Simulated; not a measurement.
A series of calculations on B$_{2}$NH$_{5}$O

### Relaxation

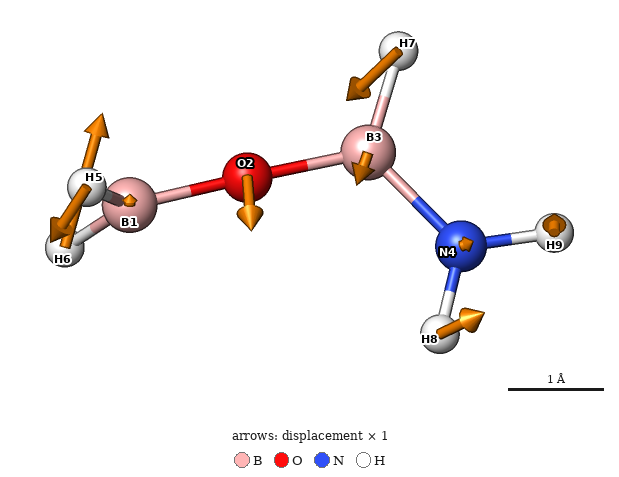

This is a relaxation of B2NH5O. The starting structure is drawn; orange arrows show the displacements, at their true length. The two geometries are superimposed by the best rigid fit.

The picture is a ball-and-stick view, seen at a tilt.

The run was meant to prepare an end point of a later path (torsion) calculation, from a guessed geometry; whether the relaxed structure still is that end point isn't judged here.

Theory: RKS PBE0-D4/def2-SVP. (no spin polarisation; force threshold 0.015 eV/Å; at most 40 steps)

### Atoms of which element are displaced furthest, and by how much?

Hydrogen: up to 1.48 Å, against 0.72 Å for oxygen.

### What did the optimiser do to the structure, and how much energy did it gain?

The energy falls by 0.189 eV in 29 accepted moves (34 points after the start). Largest force component: 1.1 eV/Å at the start, 0.011 eV/Å at the end. The line search rejected the trial steps at points 11, 14, 20, 23, 31 of the run, counted from 0. The forces were under the threshold at step 5 (counted from 0), but the run went on from there. The atom that moves furthest after the best rigid fit is H6 (1.48 Å). By element the largest moves are H 1.48 Å, O 0.72 Å, B 0.38 Å, N 0.16 Å. Near-neighbour distances that change, for instance: O2–B3 1.322 → 1.389 Å, B1–O2 1.294 → 1.349 Å, B1–H5 1.184 → 1.211 Å, B3–N4 1.403 → 1.391 Å. Among the angles between lasting bonds that change: B1–O2–B3 178.6° → 126.6°, O2–B1–H5 120.0° → 117.7°, O2–B3–N4 120.3° → 118.1°.

### Relaxation

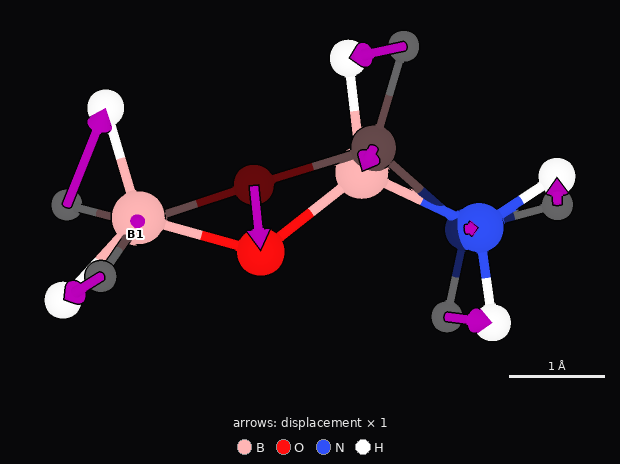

A relaxation of B₂NH₅O. The starting structure is drawn faded, the final one solid; purple arrows show the displacements, at their true length. The two geometries are superimposed by the best rigid fit.

Style: ball-and-stick. Shown at a tilt.

The run was meant to prepare an end point of a later path (torsion) calculation, from a guessed geometry; whether the relaxed structure still is that end point isn't judged here.

The calculation used an electronic-structure code, RKS PBE0-D4/def2-SVP. Set-up: no spin polarisation; force threshold 0.015 eV/Å; at most 40 steps.

> Describe the change and its energy.

Over 32 accepted moves (38 points after the start) the energy falls by 4.30 kcal/mol. Largest force component: 1.1 eV/Å at the start, 0.0079 eV/Å at the end. The line search rejected the trial steps at points 13, 21, 24, 28, 31, 36 of the run, counted from 0. The forces were under the threshold at step 6 (counted from 0), but the run went on from there. An H atom moves most after the best rigid fit: 1.40 Å. Largest moves by element: H 1.40 Å, O 0.71 Å, B 0.35 Å, N 0.16 Å. Among the contacts that change: B–O 1.322 → 1.389 Å, B–O 1.294 → 1.349 Å, B–H 1.177 → 1.210 Å, B–N 1.403 → 1.391 Å. Among the angles between lasting bonds that change: B–O–B 178.6° → 126.8°, O–B–H 120.0° → 117.7°, O–B–N 120.3° → 118.1°.

### Path

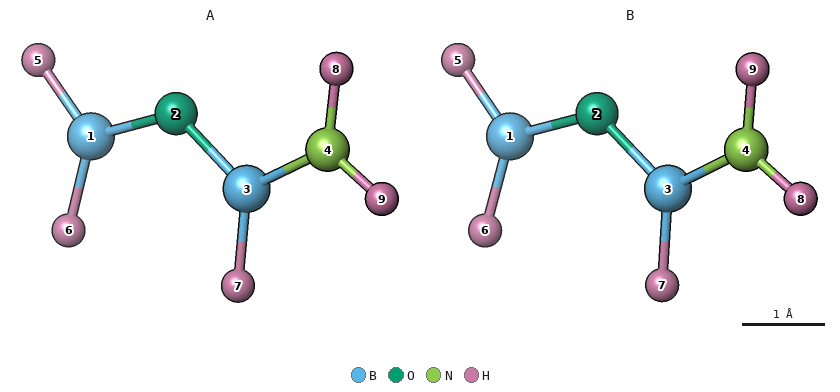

The two relaxed end points of a path for B₂NH₅O. Style: ball-and-stick. Shown from a free direction.

These are results of RKS PBE0-D4/def2-SVP, not measurements.

Input file:
```yaml
crystal:
  periodic: [false, false, false]
  atoms:
    - { symbol: B, position_ang: [-0.474485, 1.535091, -0.962761] }
    - { symbol: O, position_ang: [0.289236, 0.655531, -0.282053] }
    - { symbol: B, position_ang: [-0.119764, -0.563625, 0.242752] }
    - { symbol: "N", position_ang: [0.807148, -1.312238, 0.960478] }
    - { symbol: H, position_ang: [0.053114, 2.551054, -1.358673] }
    - { symbol: H, position_ang: [-1.649775, 1.303878, -1.163298] }
    - { symbol: H, position_ang: [-1.249754, -0.964991, 0.080234] }
    - { symbol: H, position_ang: [1.757885, -0.997667, 1.11072] }
    - { symbol: H, position_ang: [0.586396, -2.207033, 1.372592] }
basis:
  gaussian: { orbitals: def2-SVP }
hamiltonian:
  xc: pbe0
  dispersion: d4
neb:
  order_check: false
  images: 7
  f_tol: 0.05
  max_iterations: 55
  initial_path: idpp
  final_atoms:
    - { symbol: B, position_ang: [-0.47643574, 1.53860075, -0.95594523] }
    - { symbol: O, position_ang: [0.29501282, 0.63764728, -0.31355851] }
    - { symbol: B, position_ang: [-0.11313639, -0.57956041, 0.21739335] }
    - { symbol: "N", position_ang: [0.80461349, -1.30718849, 0.96795481] }
    - { symbol: H, position_ang: [0.05881426, 2.54131642, -1.37462662] }
    - { symbol: H, position_ang: [-1.66653573, 1.34130679, -1.09898022] }
    - { symbol: H, position_ang: [-1.23390038, -0.99694419, 0.03092744] }
    - { symbol: H, position_ang: [0.58508389, -2.19839745, 1.3883303] }
    - { symbol: H, position_ang: [1.74648479, -0.9767807, 1.13849568] }
```

Run as
```bash
dft run input.yaml --threads 1 --pin off --max-ram 2048MiB --backend cpu --events-out ev --progress --plain --runs-dir out
```

**What barrier does the band find between them, and by what path?**

The two ends have nearly the same energy, and the highest point, image 4, lies 24.8 kcal/mol above the start. The motion is a rotation about the B3–N4 bond by about 180°. No bond forms or breaks between the ends. Among the angles between lasting bonds that change up to the highest image: B3–N4–H9 122.8° → 109.9°, B3–N4–H8 122.3° → 110.0°. The band converged in 14 iterations. The largest component of the band force went from 1.4 to 0.015 eV/Å. The climbing image converged on the top of the path. Its vibrational analysis gives one imaginary mode (599i cm⁻¹), as a transition state must have.

Energies of the converged images:

```json
{"image": "0", "path (Å)": "0.00", "E (kcal/mol)": "0.0"}
{"image": "1", "path (Å)": "0.48", "E (kcal/mol)": "2.0"}
{"image": "2", "path (Å)": "0.95", "E (kcal/mol)": "9.8"}
{"image": "3", "path (Å)": "1.43", "E (kcal/mol)": "20.1"}
{"image": "4", "path (Å)": "1.91", "E (kcal/mol)": "24.8"}
{"image": "5", "path (Å)": "2.39", "E (kcal/mol)": "20.0"}
{"image": "6", "path (Å)": "2.87", "E (kcal/mol)": "9.8"}
{"image": "7", "path (Å)": "3.35", "E (kcal/mol)": "2.0"}
{"image": "8", "path (Å)": "3.83", "E (kcal/mol)": "0.0"}
```

The geometry at the top of the path:

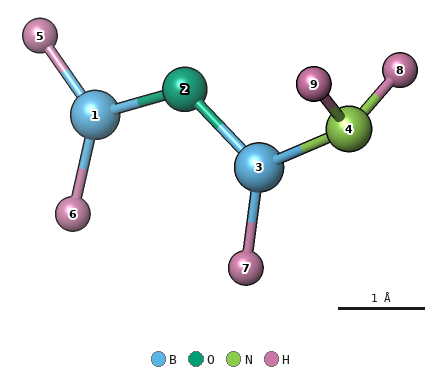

Wall time of the runs: PBE0-D4/def2-SVP relaxation (2 runs, 9 atoms), 1.7 to 1.9 min each; PBE0-D4/def2-SVP vibrational analysis, 1.9 min; PBE0-D4/def2-SVP path search (9 atoms), 4.6 min. They ran on one thread of Intel Xeon Platinum 8259CL (Skylake/Cascade Lake). The times give a sense of scale, and aren't a controlled comparison. The hosts were shared, so the times are rough. The program was a development build.
